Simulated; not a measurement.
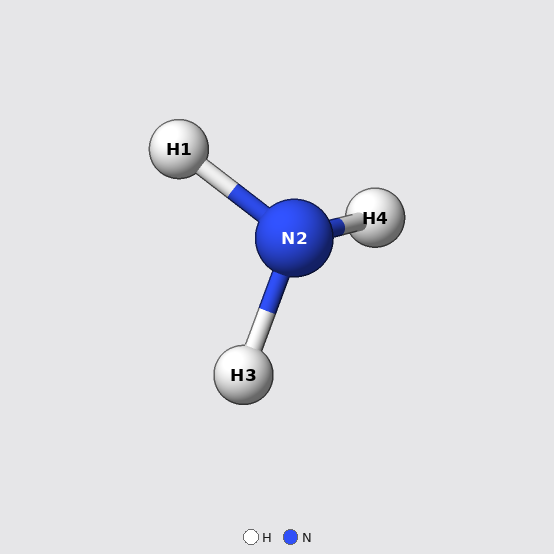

Sticks follow a distance rule. Harmonic vibrations computed with RKS PBE0-D4/def2-TZVP at a stationary point of the same level.

Question: Minimum or transition state?

Answer: A minimum: no imaginary frequency, and the lowest mode lies at 1031 cm⁻¹.

Question: List the wavenumbers.

Answer: 6 modes: 1031, 1670, 1670, 3502, 3631, 3631 cm⁻¹.

Time and hardware: the PBE0-D4/def2-TZVP vibrational analysis behind this (4 atoms in its input) took 1.4 s of wall time on 2 threads of Intel Xeon 6975P-C. The host was shared, so the time is rough. The program was a development build.
